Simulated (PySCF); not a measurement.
**Run report: C₅H₈NPSi, NMR shielding calculation**

System: C₅H₈NPSi.
Method: GIAO HSE06/pcSseg-1 NMR shielding, non-relativistic, gas phase (PySCF 2.14.0).

The geometry comes from this level: GFN2-xTB. Figures and captions count atoms from 1; the log counts them from 0 in places.

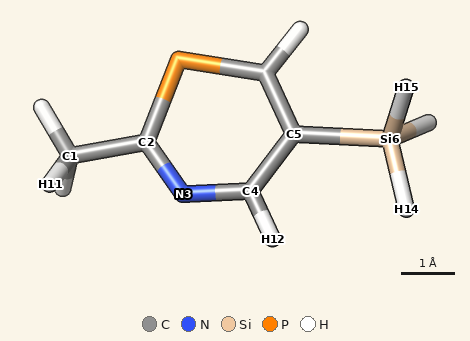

Fig. 1: The structure as given in the input (stick view, seen at a tilt; atoms are numbered from 1 in the order of the input).

## The input
```
{"job": {"kind": "nmr", "xc": "HSE06", "basis": "pcSseg-1", "pop": true}, "charge": 0, "multiplicity": 1}
C      3.137825    -0.104721    -0.607935
C      1.681154    -0.171667    -0.257671
N      0.961712     0.867177    -0.610031
C     -0.334619     0.960870    -0.389137
C     -1.140949     0.011007     0.233144
Si    -2.989168     0.321704     0.471152
C     -0.577640    -1.172041     0.687363
P      1.093537    -1.617067     0.561745
H      3.264493    -0.281637    -1.676107
H      3.706009    -0.853874    -0.060510
H      3.525635     0.888191    -0.391099
H     -0.776928     1.885265    -0.742985
H     -3.726852    -0.772549    -0.163219
H     -3.333912     1.602128    -0.143631
H     -3.272761     0.343354     1.907635
H     -1.225134    -1.897196     1.169875
```

The first line tells a small driver script what to run in PySCF; the rest is the geometry in Å.

Hardware: 1 CPU thread, shared host.

Launched with:
```bash
OMP_NUM_THREADS=1 python <driver script> task.json out
```

## The program's output
```
coarse grid: 14704 points
cycle   1  E = -880.2746799916  dE =  1.080e+00  |g| = 3.825e-01  |ddm| = 3.972e+00
cycle   2  E = -880.2440830971  dE =  3.060e-02  |g| = 5.074e-01  |ddm| = 9.299e-01
cycle   3  E = -880.3076121521  dE = -6.353e-02  |g| = 1.239e-01  |ddm| = 6.660e-01
cycle   4  E = -880.3119012784  dE = -4.289e-03  |g| = 4.637e-02  |ddm| = 2.059e-01
cycle   5  E = -880.3124806628  dE = -5.794e-04  |g| = 1.547e-02  |ddm| = 5.661e-02
cycle   6  E = -880.3125358170  dE = -5.515e-05  |g| = 4.070e-03  |ddm| = 1.725e-02
cycle   7  E = -880.3125390554  dE = -3.238e-06  |g| = 1.874e-03  |ddm| = 5.516e-03
final grid: 133864 points
cycle   8  E = -880.3669176694  dE = -3.422e-05  |g| = 6.952e-03  |ddm| = 3.231e-02
cycle   9  E = -880.3668948323  dE =  2.284e-05  |g| = 1.088e-02  |ddm| = 1.601e-02
cycle  10  E = -880.3669260930  dE = -3.126e-05  |g| = 2.760e-03  |ddm| = 1.315e-02
cycle  11  E = -880.3669283449  dE = -2.252e-06  |g| = 6.528e-04  |ddm| = 3.643e-03
cycle  12  E = -880.3669284581  dE = -1.132e-07  |g| = 2.123e-04  |ddm| = 9.055e-04
cycle  13  E = -880.3669284696  dE = -1.149e-08  |g| = 4.944e-05  |ddm| = 2.863e-04
cycle  14  E = -880.3669284699  dE = -3.524e-10  |g| = 3.437e-05  |ddm| = 8.591e-05
cycle  15  E = -880.3669284703  dE = -3.351e-10  |g| = 5.588e-06  |ddm| = 4.096e-05
```

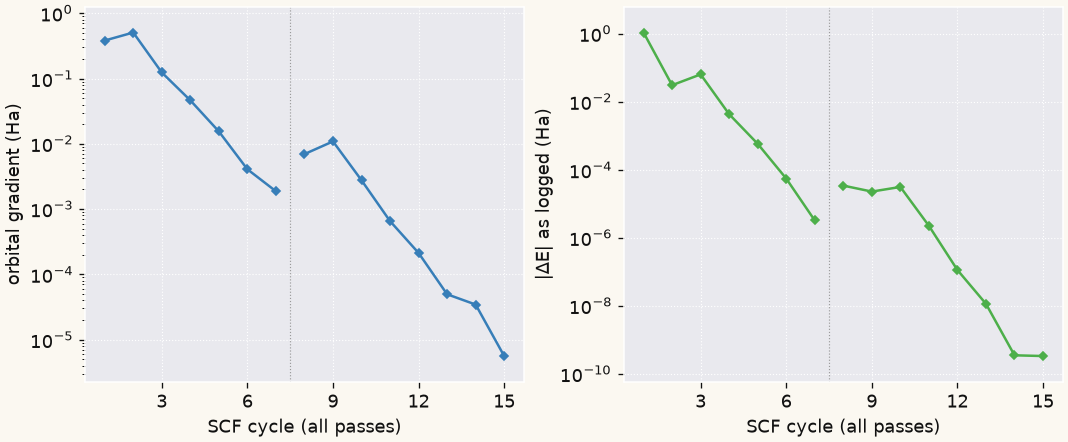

Fig. 2: Convergence of the self-consistent field: orbital gradient and size of the energy change against the SCF cycle. The dotted line marks the change from a coarse to the final integration grid. The first 7 cycles use a coarse grid, the final grid takes over at cycle 8, and the field converges after 15 cycles in all.

```
converged SCF energy = -880.3669284703

GIAO shielding tensors (ppm)
atom      isotropic    diamagn.    paramagn.     s11        s22        s33       span
  0 C      152.276     245.962     -93.686    132.616    140.840    183.372     50.757
  1 C      -20.010     263.566    -283.576   -194.178    -17.211    151.360    345.537
  2 N     -101.146     333.501    -434.647   -427.488   -166.781    290.831    718.319
  3 C       29.671     251.455    -221.783    -64.604     17.699    135.918    200.521
  4 C       58.267     262.222    -203.955    -45.014     18.015    201.801    246.816
  5 Si     416.449     881.065    -464.616    371.069    418.399    459.877     88.808
  6 C        0.814     261.723    -260.909   -181.896      7.885    176.452    358.349
  7 P      106.729     969.148    -862.419   -112.767   -102.264    535.218    647.985
  8 H       28.544      27.685       0.859     25.350     26.551     33.733      8.382
  9 H       28.656      28.816      -0.160     24.432     29.127     32.409      7.977
 10 H       28.673      28.084       0.589     24.404     27.691     33.924      9.520
 11 H       22.517      32.707     -10.190     17.267     22.293     27.990     10.723
 12 H       27.141      28.832      -1.691     23.718     25.764     31.940      8.221
 13 H       27.328      29.026      -1.698     23.481     26.404     32.098      8.617
 14 H       27.132      28.791      -1.658     23.812     25.608     31.977      8.165
 15 H       21.874      32.523     -10.649     17.175     19.662     28.785     11.611
```

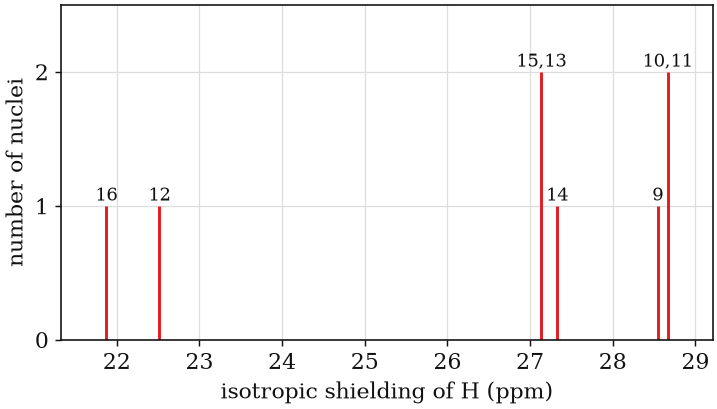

Fig. 3: Isotropic shieldings of the hydrogen nuclei in this fixed geometry, labelled by atom number; shielding grows to the right, so chemical shift grows to the left. The least shielded is H16 (21.9 ppm), the most shielded H11 (28.7 ppm).

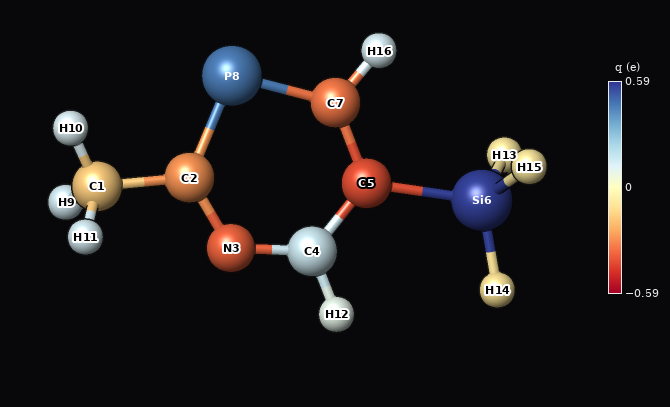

Fig. 4: Mulliken charges, as the colour of each atom (ball-and-stick view, seen at a tilt; atoms are numbered from 1 in the order of the input; Mulliken charges depend strongly on the basis). By element: C −0.40 to +0.16, N −0.37, Si +0.57, P +0.45 and H −0.10 to +0.14 e.

## Key numbers

```tsv
quantity	value
outcome	converged
total energy	−880.366928 hartree
HOMO	−6.60 eV
LUMO	−2.22 eV
dipole moment	0.79 D
isotropic shielding, C	−20.0 to 152.3 ppm
isotropic shielding, N	−101.1 ppm
isotropic shielding, Si	416.4 ppm
isotropic shielding, P	106.7 ppm
isotropic shielding, H	21.9 to 28.7 ppm
wall time	62 s
peak memory	1 GiB
```

## Notes

Settings chosen away from the usual ones: HSE06/pcSseg-1.

Hardware: one thread of Arm Neoverse V1. The machine was shared with other jobs.
